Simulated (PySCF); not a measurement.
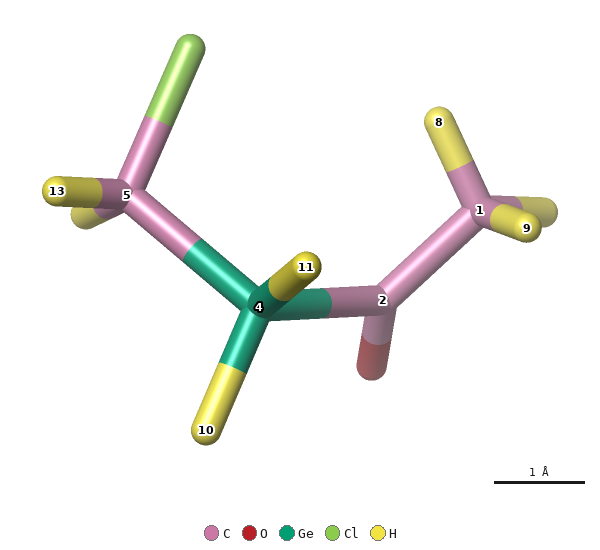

Fig. 1: The structure as given in the input (stick view, seen at a tilt; atoms are numbered from 1 in the order of the input). Sticks mark near contacts.

**Run report: C$_{3}$H$_{7}$ClGeO, excited-state calculation**

System: C$_{3}$H$_{7}$ClGeO.
Method: TDDFT PBE0/def2-SVPD, vertical, IEF-PCM dichloromethane (non-equilibrium linear response), core orbitals frozen in the response (PySCF 2.14.0).

The geometry comes from this level: GFN2-xTB. It belongs to a series of runs on one base structure; here: solvent dichloromethane; PBE0/def2-SVPD; 6 states.

**Input**
```
{"job": {"kind": "uv", "xc": "PBE0", "basis": "def2-SVPD", "solvent": "dichloromethane", "nstates": 6, "ntriplets": 0, "tda": false}, "charge": 0, "multiplicity": 1}
C     -1.939238     0.673338     0.068165
C     -1.169018    -0.542748    -0.322015
O     -1.595960    -1.664620    -0.286096
Ge     0.748624    -0.245403    -0.893503
C      1.912004    -0.373664     0.715644
Cl     1.392967     0.904295     1.838099
H     -2.957656     0.428121     0.361224
H     -1.417012     1.156420     0.894477
H     -1.941427     1.369543    -0.770058
H      1.195497    -1.302877    -1.869246
H      0.993628     1.121137    -1.485847
H      1.810799    -1.322891     1.236971
H      2.962403    -0.200163     0.494458
```

The first line tells a small driver script what to run in PySCF; the rest is the geometry in Å.

Launched with:
```bash
OMP_NUM_THREADS=1 python <driver script> task.json out
```

**Log**
```
coarse grid: 51760 points
cycle   1  E = -2729.6676631934  dE = -7.404e-02  |g| = 7.843e-01  |ddm| = 4.494e+00
cycle   2  E = -2729.3329363495  dE =  3.347e-01  |g| = 1.520e+00  |ddm| = 2.267e+00
cycle   3  E = -2729.7770959147  dE = -4.442e-01  |g| = 1.715e-01  |ddm| = 1.570e+00
cycle   4  E = -2729.7822141797  dE = -5.118e-03  |g| = 4.786e-02  |ddm| = 2.131e-01
cycle   5  E = -2729.7825809220  dE = -3.667e-04  |g| = 7.714e-03  |ddm| = 5.972e-02
cycle   6  E = -2729.7825934591  dE = -1.254e-05  |g| = 2.444e-03  |ddm| = 1.527e-02
cycle   7  E = -2729.7825945992  dE = -1.140e-06  |g| = 7.309e-04  |ddm| = 3.562e-03
final grid: 107224 points
cycle   8  E = -2729.7826383608  dE =  8.400e-08  |g| = 1.155e-03  |ddm| = 6.547e-03
cycle   9  E = -2729.7826377496  dE =  6.112e-07  |g| = 2.116e-03  |ddm| = 3.088e-03
cycle  10  E = -2729.7826386362  dE = -8.866e-07  |g| = 1.987e-04  |ddm| = 1.944e-03
cycle  11  E = -2729.7826386452  dE = -9.024e-09  |g| = 2.076e-05  |ddm| = 2.437e-04
cycle  12  E = -2729.7826386453  dE = -1.010e-10  |g| = 7.169e-06  |ddm| = 3.338e-05
```

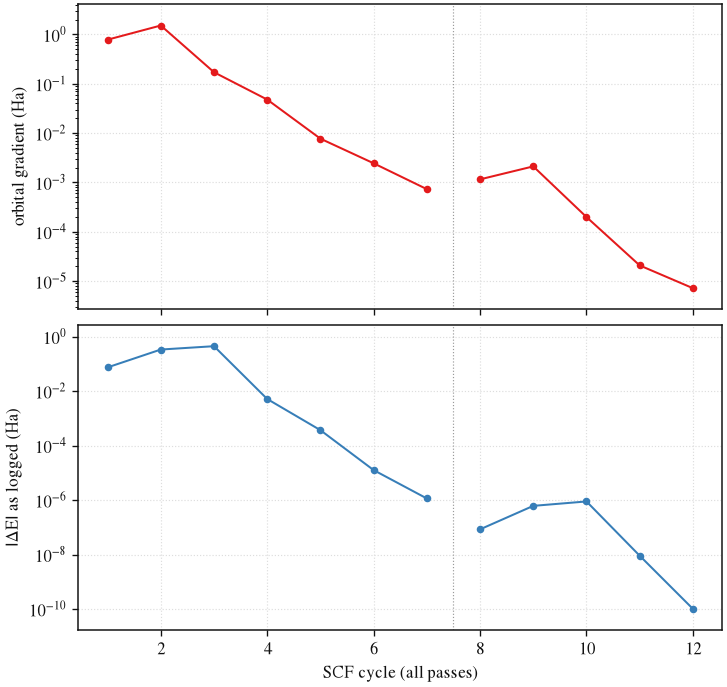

Fig. 2: Convergence of the self-consistent field: orbital gradient and size of the energy change against the SCF cycle. The dotted line marks the change from a coarse to the final integration grid. The first 7 cycles use a coarse grid, the final grid takes over at cycle 8, and the field converges after 12 cycles in all.

```
converged SCF energy = -2729.7826386453

Static polarisability (au): isotropic 110.188, principal 97.360 116.055 117.149

Singlet excitations
state   eV       nm        f      main configurations
  1   3.7237    333.0   0.00301   H->L 0.97
  2   5.8123    213.3   0.03175   H-1->L 0.96
  3   6.2973    196.9   0.01335   H->L+1 0.92
  4   6.4979    190.8   0.00090   H-2->L 0.98
  5   6.5199    190.2   0.04539   H->L+2 0.87, H->L+4 0.09
  6   6.8063    182.2   0.00772   H-1->L+1 0.45, H->L+3 0.43
```

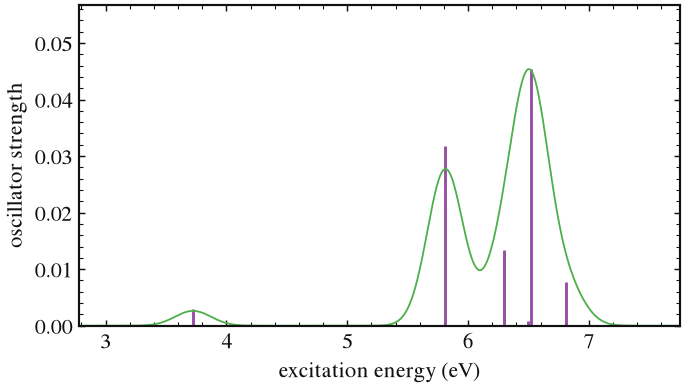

Fig. 3: Computed excitations as sticks (degenerate states added up, dark ones marked on the axis), with a Gaussian envelope of 0.35 eV full width at half maximum, scaled to the tallest. Of the 6 states the lowest lies at 3.72 eV (f = 0.003); the strongest line is at 6.52 eV, or 190 nm (f = 0.045).

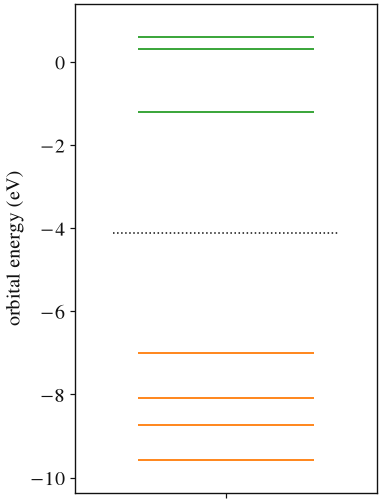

Fig. 4: Orbital energies near the frontier; the dotted line parts filled from empty levels, and levels within 0.02 eV of each other stand side by side. Highest filled −7.01 eV, lowest empty −1.20 eV, 5.81 eV apart.

**Results in brief**

- outcome: converged
- total energy: −2729.782639 hartree
- HOMO: −7.01 eV
- LUMO: −1.20 eV
- dipole moment: 2.32 D
- mean polarisability: 110.19 a.u.
- lowest excitation: 3.72 eV
- hardware: 1 CPU thread, shared host
- wall time: 22 s
- peak memory: 0.91 GiB

Settings noted for this run: solvent dichloromethane; PBE0/def2-SVPD; 6 states. Spin–orbit coupling is left out, which matters for the heavy atoms.

Hardware: one thread of Intel Xeon 6975P-C. The machine was shared with other jobs.
